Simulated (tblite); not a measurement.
Run report: Si3H5BrO3, geometry relaxation (part 1 of 2)

Si3H5BrO3, computed with GFN2-xTB geometry optimisation, gas phase (tblite 0.8.0).

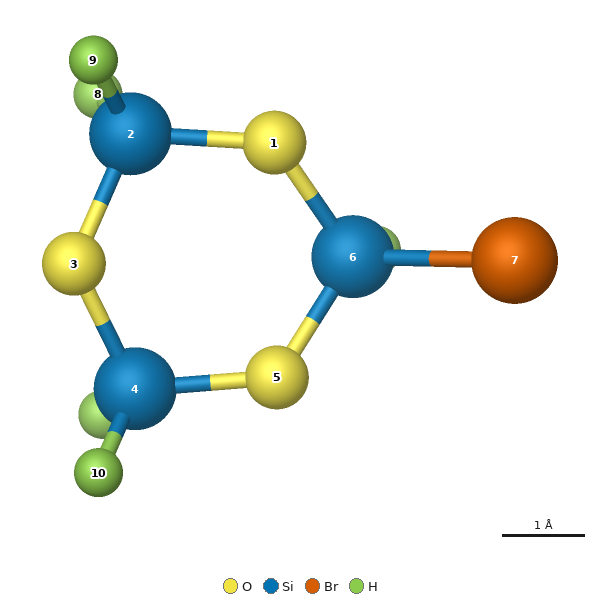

**Figure 1.** The structure as given in the input (ball-and-stick view, seen at a tilt; atoms are numbered from 1 in the order of the input). Bond lengths as drawn: Br–Si 2.33 Å, H–Si 1.41 to 1.43 Å and O–Si 1.75 to 1.79 Å.

## The input
```
{"job": {"kind": "relax", "xc": "GFN2-xTB", "basis": "xTB"}, "charge": 0, "multiplicity": 1}
O      2.225904    -0.961050    -0.307422
Si     3.264138    -0.389922    -1.619331
O      3.205403     1.368660    -1.691202
Si     1.806359     2.359185    -1.252744
O      0.913504     1.584390     0.033389
Si     0.731838    -0.181267     0.235685
Br     0.388130    -0.651712     2.486803
H      2.814418    -0.936155    -2.853591
H      4.606070    -0.814796    -1.382571
H      2.253127     3.641221    -0.818494
H      0.984896     2.516399    -2.405430
H     -0.363474    -0.652766    -0.520895
```

The first line tells a small driver script what to run in tblite; the rest is the geometry in Å.

Launched with:
```bash
OMP_NUM_THREADS=1 python <driver script> task.json out
```

## Log
```
step      E/eV     max force
  0    -662.58720    3.597
  1    -663.29614    2.296
  2    -663.92691    1.536
  3    -664.06028    1.128
  4    -664.23199    1.002
  5    -664.26366    0.655
  6    -664.36241    0.768
  7    -664.41405    0.755
  8    -664.45834    0.663
  9    -664.47629    0.360
 10    -664.49034    0.447
 11    -664.50758    0.453
 12    -664.52258    0.339
 13    -664.52944    0.171
 14    -664.53234    0.141
 15    -664.53483    0.145
 16    -664.53772    0.174
 17    -664.54076    0.150
 18    -664.54387    0.152
 19    -664.54732    0.161
 20    -664.55221    0.252
 21    -664.55992    0.325
 22    -664.57004    0.320
 23    -664.58084    0.259
 24    -664.59072    0.245
 25    -664.59527    0.189
 26    -664.59859    0.208
 27    -664.60328    0.212
 28    -664.60832    0.217
 29    -664.61188    0.148
 30    -664.61363    0.106
 31    -664.61484    0.159
 32    -664.61627    0.156
 33    -664.61796    0.108
 34    -664.61931    0.112
 35    -664.62008    0.075
 36    -664.62068    0.033
 37    -664.62098    0.030
 38    -664.62120    0.030
 39    -664.62134    0.025
 40    -664.62144    0.023
 41    -664.62153    0.022
 42    -664.62164    0.024
 43    -664.62176    0.024
 44    -664.62186    0.019
 45    -664.62190    0.013
 46    -664.62192    0.013
 47    -664.62194    0.012
 48    -664.62198    0.015
 49    -664.62204    0.023
 50    -664.62214    0.036
 51    -664.62225    0.036
 52    -664.62234    0.026
 53    -664.62240    0.024
 54    -664.62247    0.026
 55    -664.62261    0.040
 56    -664.62282    0.051
 57    -664.62300    0.039
 58    -664.62308    0.014
 59    -664.62309    0.004
```

## Trajectory as extended XYZ (Å, eV, eV/Å), 31 frames, from step=0 to step=59
```
12
Properties=species:S:1:pos:R:3:forces:R:3 step=0 energy=-662.58720
O     2.2259   -0.9610   -0.3074   -1.2220   2.3180  -0.8820
Si    3.2641   -0.3899   -1.6193   -1.3550   2.0550   1.9000
O     3.2054    1.3687   -1.6912   -2.2950  -1.4110   0.9610
Si    1.8064    2.3592   -1.2527    1.0620  -2.5390   1.2380
O     0.9135    1.5844    0.0334    0.9920  -2.1300  -1.4730
Si    0.7318   -0.1813    0.2357    3.2080   1.5700   0.4250
Br    0.3881   -0.6517    2.4868    0.4300   0.4600  -1.7950
H     2.8144   -0.9362   -2.8536   -0.5930  -0.1500  -0.5580
H     4.6061   -0.8148   -1.3826    0.3910   0.0810   0.5030
H     2.2531    3.6412   -0.8185    0.3610   0.2220   0.5160
H     0.9849    2.5164   -2.4054   -0.5030  -0.2890  -0.5490
H    -0.3635   -0.6528   -0.5209   -0.4760  -0.1870  -0.2850
12
Properties=species:S:1:pos:R:3:forces:R:3 step=2 energy=-663.92691
O     2.1702   -0.8399   -0.3501    0.7270   0.2240  -0.4600
Si    3.2055   -0.3117   -1.5474    0.2970  -1.4110  -0.5310
O     3.0902    1.2991   -1.6379   -0.1690   0.0890   0.2370
Si    1.8457    2.2573   -1.2084   -0.8000   1.0240  -0.3400
O     0.9692    1.4757   -0.0378    0.4600   0.3070  -0.3260
Si    0.8557   -0.1169    0.2353   -1.4120  -0.5720  -0.0460
Br    0.4151   -0.6248    2.3890    0.5430   0.4310  -1.1450
H     2.7895   -0.9329   -2.8591   -0.1510   0.4560   0.7710
H     4.6071   -0.8021   -1.3555   -0.8090   0.5590   0.4330
H     2.2678    3.6317   -0.7945    0.0460  -1.0390   0.2340
H     0.9726    2.4960   -2.4137    0.3400  -0.4940   0.6320
H    -0.3583   -0.6494   -0.5158    0.9290   0.4240   0.5410
12
Properties=species:S:1:pos:R:3:forces:R:3 step=4 energy=-664.23199
O     2.1842   -0.8012   -0.3765   -0.2790  -0.4090   0.4780
Si    3.2045   -0.3508   -1.5577   -0.0330   0.4640  -0.2560
O     3.0520    1.2816   -1.6129    0.1020  -0.0900  -0.0980
Si    1.8214    2.2782   -1.2178    0.1730  -0.2250  -0.2180
O     1.0005    1.4610   -0.0664   -0.3310   0.1490   0.3500
Si    0.8288   -0.1250    0.2261    0.4830   0.2310  -0.8470
Br    0.4537   -0.5935    2.3028    0.3310   0.1530   0.0890
H     2.7710   -0.9099   -2.8243   -0.3180   0.0030  -0.0780
H     4.5681   -0.7689   -1.3212    0.0070   0.2080   0.4580
H     2.2765    3.5758   -0.7713    0.2110  -0.2030   0.4090
H     0.9830    2.4634   -2.3863   -0.2160  -0.2290  -0.1040
H    -0.3134   -0.6285   -0.4904   -0.1310  -0.0530  -0.1840
12
Properties=species:S:1:pos:R:3:forces:R:3 step=6 energy=-664.36241
O     2.1843   -0.8245   -0.3592    0.5940  -0.2260  -0.4310
Si    3.1968   -0.3368   -1.5736   -0.1300  -0.3000   0.4380
O     3.0494    1.2727   -1.6143    0.1040   0.2760  -0.1850
Si    1.8207    2.2675   -1.2324   -0.0900  -0.0650   0.3070
O     0.9881    1.4801   -0.0539    0.0060   0.3580  -0.1740
Si    0.8479   -0.1118    0.1630   -0.1610   0.0690   0.4620
Br    0.4988   -0.5669    2.2739    0.3310   0.2080  -0.2610
H     2.7352   -0.9014   -2.8193   -0.2840  -0.0550  -0.1790
H     4.5530   -0.7373   -1.2676   -0.0450   0.1730   0.3170
H     2.2987    3.5356   -0.7267    0.1640  -0.1930   0.2620
H     0.9673    2.4307   -2.3863   -0.2090  -0.1590  -0.1830
H    -0.3098   -0.6257   -0.4995   -0.2800  -0.0870  -0.3730
12
Properties=species:S:1:pos:R:3:forces:R:3 step=8 energy=-664.45834
O     2.2046   -0.8534   -0.3589    0.0830   0.1540  -0.3610
Si    3.1843   -0.3391   -1.5761   -0.0170  -0.2430   0.2590
O     3.0443    1.2725   -1.6221    0.0840   0.1330  -0.2100
Si    1.8143    2.2571   -1.2396   -0.0730   0.1360   0.1540
O     0.9762    1.5085   -0.0501    0.0280  -0.0890  -0.2350
Si    0.8644   -0.0926    0.1058   -0.2330  -0.1690   0.5980
Br    0.5779   -0.5186    2.2145    0.2160   0.1120   0.0380
H     2.6743   -0.8900   -2.8160   -0.0990  -0.0340  -0.0680
H     4.5266   -0.6846   -1.1803    0.0570   0.0670   0.1400
H     2.3358    3.4678   -0.6549    0.1100  -0.0320   0.1160
H     0.9395    2.3774   -2.3905   -0.0730  -0.0450  -0.0610
H    -0.3118   -0.6227   -0.5275   -0.0840   0.0110  -0.3690
12
Properties=species:S:1:pos:R:3:forces:R:3 step=10 energy=-664.49034
O     2.2060   -0.8539   -0.3711   -0.3520   0.1230   0.0460
Si    3.1815   -0.3462   -1.5702    0.0760   0.1640  -0.1900
O     3.0453    1.2767   -1.6352   -0.0380  -0.0580  -0.1180
Si    1.8116    2.2593   -1.2385    0.0700  -0.0150  -0.1160
O     0.9717    1.5076   -0.0588   -0.0480  -0.2540  -0.0910
Si    0.8604   -0.0944    0.1097   -0.1450  -0.1210  -0.0770
Br    0.6150   -0.4978    2.2032    0.1320   0.0100   0.4270
H     2.6502   -0.8876   -2.8167    0.0380   0.0080   0.0830
H     4.5216   -0.6639   -1.1442    0.0560   0.0310   0.0800
H     2.3541    3.4448   -0.6248    0.0770   0.0220   0.0780
H     0.9274    2.3580   -2.3938    0.0280   0.0180   0.0640
H    -0.3144   -0.6202   -0.5555    0.1060   0.0730  -0.1860
12
Properties=species:S:1:pos:R:3:forces:R:3 step=12 energy=-664.52258
O     2.1858   -0.8448   -0.3879   -0.2390  -0.0150   0.1120
Si    3.1835   -0.3444   -1.5714    0.0290   0.2340  -0.1760
O     3.0459    1.2806   -1.6615   -0.0930  -0.0970  -0.0240
Si    1.8135    2.2604   -1.2406    0.0870  -0.1030  -0.0970
O     0.9643    1.4888   -0.0792   -0.0670  -0.1030  -0.0110
Si    0.8395   -0.1081    0.1211   -0.0220   0.0060  -0.3390
Br    0.6619   -0.4771    2.2301    0.0760  -0.0010   0.2710
H     2.6314   -0.8869   -2.8136    0.1500   0.0080   0.1320
H     4.5226   -0.6427   -1.1046   -0.0970   0.0350  -0.0100
H     2.3777    3.4262   -0.5911   -0.0220  -0.0950  -0.0280
H     0.9172    2.3433   -2.3938    0.1020   0.0970   0.1290
H    -0.3128   -0.6133   -0.6033    0.0960   0.0340   0.0410
12
Properties=species:S:1:pos:R:3:forces:R:3 step=14 energy=-664.53234
O     2.1735   -0.8419   -0.3937    0.0230  -0.0690  -0.0480
Si    3.1835   -0.3374   -1.5749   -0.0470   0.0010   0.0600
O     3.0419    1.2788   -1.6718   -0.0080   0.0210  -0.0510
Si    1.8160    2.2567   -1.2427   -0.0060  -0.0440   0.0380
O     0.9600    1.4803   -0.0891   -0.0610   0.0440  -0.0140
Si    0.8304   -0.1129    0.1163    0.0190   0.0190   0.0160
Br    0.6825   -0.4686    2.2456    0.0650   0.0400  -0.0430
H     2.6316   -0.8865   -2.8072    0.1290  -0.0360   0.0260
H     4.5173   -0.6330   -1.0910   -0.0950   0.0330  -0.0200
H     2.3848    3.4139   -0.5808   -0.0260  -0.0950  -0.0390
H     0.9182    2.3427   -2.3884    0.0560   0.1210   0.0460
H    -0.3094   -0.6101   -0.6181   -0.0500  -0.0340   0.0270
12
Properties=species:S:1:pos:R:3:forces:R:3 step=16 energy=-664.53772
O     2.1679   -0.8472   -0.3980    0.0420  -0.0230  -0.0670
Si    3.1799   -0.3326   -1.5736   -0.0500  -0.1070   0.0960
O     3.0393    1.2789   -1.6804    0.0270   0.0420  -0.0430
Si    1.8169    2.2510   -1.2418   -0.0620   0.0190   0.0580
O     0.9521    1.4799   -0.0934   -0.0400   0.0170  -0.0070
Si    0.8285   -0.1132    0.1117   -0.0180  -0.0240   0.1630
Br    0.6975   -0.4614    2.2496    0.0600   0.0530  -0.1550
H     2.6431   -0.8895   -2.8019    0.0720  -0.0730  -0.0790
H     4.5070   -0.6257   -1.0862    0.0210   0.0140   0.0270
H     2.3860    3.4003   -0.5791    0.0300   0.0060   0.0260
H     0.9235    2.3531   -2.3818   -0.0200   0.1140  -0.0540
H    -0.3112   -0.6113   -0.6210   -0.0610  -0.0380   0.0340
12
Properties=species:S:1:pos:R:3:forces:R:3 step=18 energy=-664.54387
O     2.1585   -0.8555   -0.4064   -0.0530   0.0260   0.0180
Si    3.1730   -0.3312   -1.5685    0.0260  -0.0590  -0.0390
O     3.0366    1.2806   -1.6959   -0.0430  -0.0430   0.0350
Si    1.8149    2.2445   -1.2386   -0.0410   0.0600  -0.0140
O     0.9375    1.4776   -0.0998   -0.0050  -0.0460   0.0000
Si    0.8237   -0.1158    0.1125   -0.0530  -0.0360   0.0010
Br    0.7256   -0.4467    2.2482    0.0330   0.0230  -0.0430
H     2.6620   -0.8988   -2.8003    0.0370  -0.0810  -0.1140
H     4.4954   -0.6133   -1.0738    0.1100  -0.0060   0.0710
H     2.3921    3.3815   -0.5712    0.0670   0.0880   0.0880
H     0.9279    2.3741   -2.3771   -0.0640   0.0980  -0.0970
H    -0.3169   -0.6149   -0.6249   -0.0150  -0.0240   0.0930
12
Properties=species:S:1:pos:R:3:forces:R:3 step=20 energy=-664.55221
O     2.1407   -0.8639   -0.4187   -0.0630   0.0300   0.0300
Si    3.1663   -0.3346   -1.5643    0.1250   0.0140  -0.1700
O     3.0276    1.2789   -1.7145   -0.1750  -0.1350   0.1220
Si    1.8089    2.2413   -1.2351    0.0220   0.1020  -0.0970
O     0.9170    1.4697   -0.1108    0.0360  -0.0190  -0.0460
Si    0.8117   -0.1227    0.1148   -0.0020   0.0240  -0.2290
Br    0.7677   -0.4245    2.2451   -0.0040  -0.0280   0.1820
H     2.6936   -0.9193   -2.8073    0.0340  -0.0440  -0.0380
H     4.4882   -0.5966   -1.0511    0.0690  -0.0060   0.0730
H     2.4060    3.3628   -0.5535    0.0360   0.0480   0.0850
H     0.9296    2.4137   -2.3782   -0.0280   0.0610  -0.0250
H    -0.3270   -0.6225   -0.6223   -0.0500  -0.0450   0.1140
12
Properties=species:S:1:pos:R:3:forces:R:3 step=22 energy=-664.57004
O     2.1020   -0.8785   -0.4481    0.0890  -0.0210  -0.1290
Si    3.1611   -0.3476   -1.5659    0.1750   0.0180  -0.1710
O     2.9890    1.2623   -1.7408   -0.2570  -0.1520   0.1150
Si    1.7941    2.2457   -1.2330    0.0770   0.1520  -0.1290
O     0.8772    1.4533   -0.1411    0.0590   0.1280  -0.1640
Si    0.7863   -0.1356    0.1082    0.1350   0.1090  -0.1710
Br    0.8552   -0.3793    2.2446   -0.0520  -0.0600   0.2480
H     2.7742   -0.9713   -2.8285    0.0250   0.0500   0.1340
H     4.4787   -0.5633   -1.0001   -0.0730   0.0010   0.0300
H     2.4367    3.3282   -0.5115   -0.0600  -0.0830   0.0200
H     0.9330    2.5146   -2.3830    0.0730  -0.0350   0.1480
H    -0.3573   -0.6464   -0.5966   -0.1900  -0.1060   0.0700
12
Properties=species:S:1:pos:R:3:forces:R:3 step=24 energy=-664.59072
O     2.0789   -0.8903   -0.4797    0.1100  -0.0760  -0.2060
Si    3.1671   -0.3635   -1.5773    0.0520   0.0020   0.0490
O     2.9357    1.2350   -1.7468   -0.0520   0.0120  -0.1270
Si    1.7826    2.2621   -1.2387    0.0780   0.0470  -0.0020
O     0.8506    1.4490   -0.1746   -0.0370   0.1260  -0.1550
Si    0.7767   -0.1379    0.0928    0.1030   0.0600   0.0680
Br    0.9157   -0.3476    2.2423   -0.0670  -0.0350   0.0440
H     2.8509   -1.0152   -2.8422   -0.0200   0.0620   0.1110
H     4.4692   -0.5400   -0.9617   -0.0640  -0.0020   0.0130
H     2.4555    3.3007   -0.4793   -0.0580  -0.0710   0.0070
H     0.9415    2.6055   -2.3805    0.0570  -0.0760   0.1230
H    -0.3942   -0.6756   -0.5500   -0.1010  -0.0500   0.0740
12
Properties=species:S:1:pos:R:3:forces:R:3 step=26 energy=-664.59859
O     2.0708   -0.8995   -0.5015   -0.0610  -0.0220  -0.0650
Si    3.1704   -0.3650   -1.5795    0.0080   0.0100   0.0520
O     2.9142    1.2260   -1.7610    0.0710   0.0500  -0.1900
Si    1.7839    2.2667   -1.2415    0.0330  -0.0110   0.0350
O     0.8358    1.4511   -0.1961   -0.0640  -0.0340  -0.0620
Si    0.7780   -0.1358    0.0858    0.0110  -0.0140   0.0990
Br    0.9432   -0.3333    2.2436   -0.0670  -0.0120  -0.1230
H     2.8756   -1.0265   -2.8381   -0.0270   0.0230   0.0080
H     4.4582   -0.5263   -0.9404    0.0350  -0.0040   0.0420
H     2.4623    3.2793   -0.4623    0.0090   0.0200   0.0560
H     0.9475    2.6319   -2.3708   -0.0080  -0.0310   0.0040
H    -0.4095   -0.6864   -0.5340    0.0600   0.0270   0.1430
12
Properties=species:S:1:pos:R:3:forces:R:3 step=28 energy=-664.60832
O     2.0383   -0.9182   -0.5497   -0.1520   0.0480   0.0850
Si    3.1714   -0.3660   -1.5775   -0.0040   0.0650  -0.0540
O     2.8781    1.2138   -1.8123    0.0980   0.0220  -0.1020
Si    1.7856    2.2683   -1.2415    0.0030  -0.0600  -0.0130
O     0.7951    1.4430   -0.2448    0.0000  -0.1250   0.0200
Si    0.7731   -0.1377    0.0800   -0.0630  -0.0430  -0.0570
Br    1.0135   -0.2946    2.2323   -0.0600  -0.0140  -0.0870
H     2.9296   -1.0528   -2.8314   -0.0030   0.0090  -0.0320
H     4.4348   -0.4901   -0.8841    0.0550   0.0070   0.0440
H     2.4841    3.2285   -0.4162    0.0340   0.0380   0.0640
H     0.9583    2.6919   -2.3528   -0.0190   0.0070  -0.0470
H    -0.4315   -0.7039   -0.4978    0.1110   0.0460   0.1800
```

The GFN2-xTB geometry optimisation behind this (12 atoms in its input) needed 2.2 s on one thread of Arm Neoverse V1. The host was shared with other jobs.
